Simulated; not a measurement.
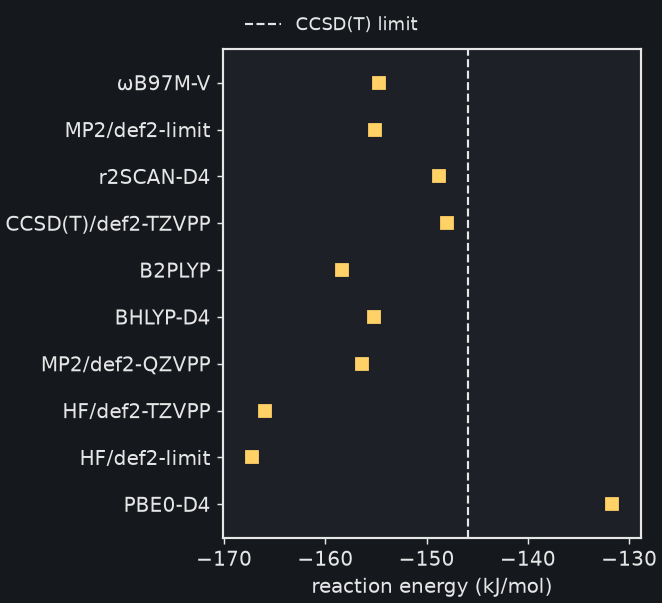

Electronic reaction energy of C₂H₉AlSi ([CH3][AlH][SiH2]C) + H₂O (O) → CH₅AlO ([CH3][AlH][OH]) + CH₆Si (C[SiH3]) (SMILES in brackets) at several levels (functionals in def2-TZVPP unless a basis is named), isolated molecules at PBE0-D4 triple-zeta geometries, minima by their frequencies, no zero-point or thermal terms. The line is frozen-core CCSD(T) at the basis limit (MP2 extrapolated from triple and quadruple zeta, plus CCSD(T) less MP2 in a smaller set). B2PLYP holds a correlation term that converges slowly with the basis, so part of the distance to the limit is basis error. No dispersion term is added to B2PLYP. The distance of CCSD(T)/def2-TZVPP and MP2/def2-QZVPP to the limit includes basis error.

**What do zero-point energy and temperature add?**

Zero-point change −0.6 kJ/mol; at 298.15 K and 1 bar the CCSD(T) limit plus thermal terms gives an enthalpy of reaction of −151.4 and a free energy of −144.7 kJ/mol (harmonic PBE0-D4 modes, ideal gas).

**Give the values.**

| level | kJ/mol | less CCSD(T) limit |
| --- | --- | --- |
| ωB97M-V | −154.7 | −8.8 |
| MP2/def2-limit | −155.1 | −9.2 |
| r2SCAN-D4 | −148.8 | −2.9 |
| CCSD(T)/def2-TZVPP | −147.9 | −2.0 |
| B2PLYP | −158.4 | −12.4 |
| BHLYP-D4 | −155.2 | −9.2 |
| MP2/def2-QZVPP | −156.4 | −10.4 |
| HF/def2-TZVPP | −166.0 | −20.1 |
| HF/def2-limit | −167.2 | −21.3 |
| PBE0-D4 | −131.7 | 14.2 |
| CCSD(T) limit | −145.9 | 0.0 |

Note: one conformer of each flexible molecule.
